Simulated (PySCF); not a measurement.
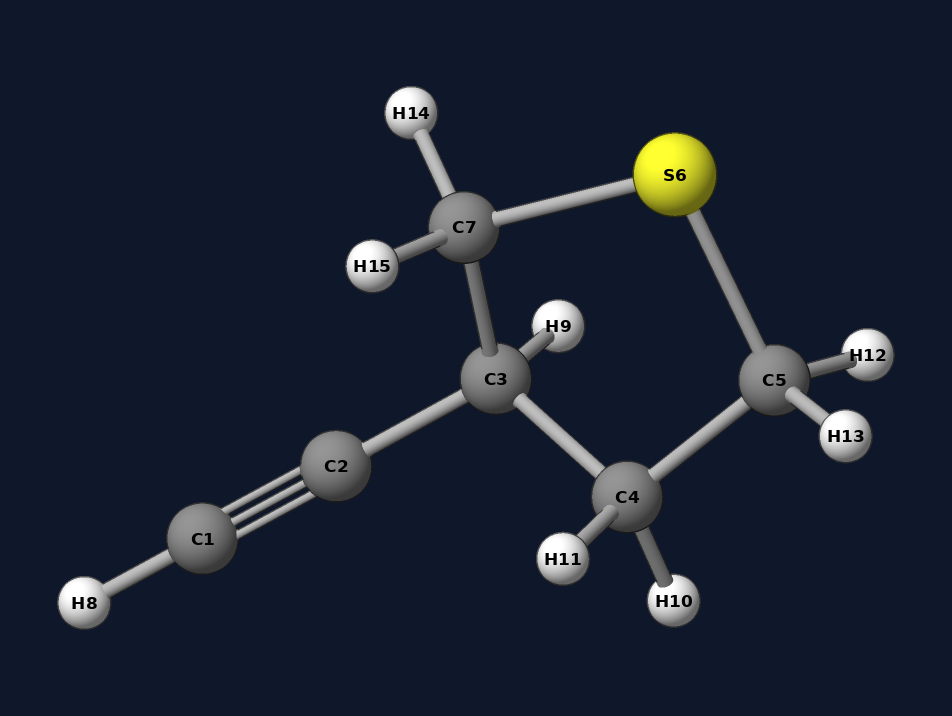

The questions are on isotropic NMR shieldings of the H atoms. Computed geometry: PBE0-D3(BJ)/def2-SVP optimisation. No frequency run is at hand to confirm it as a minimum. Level of theory: GIAO ωB97X-D/pcSseg-1 NMR shielding, non-relativistic, gas phase (PySCF 2.14.0).

Give the isotropic NMR shieldings of the H atoms atom by atom.

```
atom  σ (ppm)
  H8    29.35
  H9    29.14
 H10    29.41
 H11    29.93
 H12    28.78
 H13    28.80
 H14    28.64
 H15    28.87
```

Run time: the wB97X-D/pcSseg-1 NMR shielding run behind this (15 atoms in its input) took 24 s on one thread (processor not recorded).
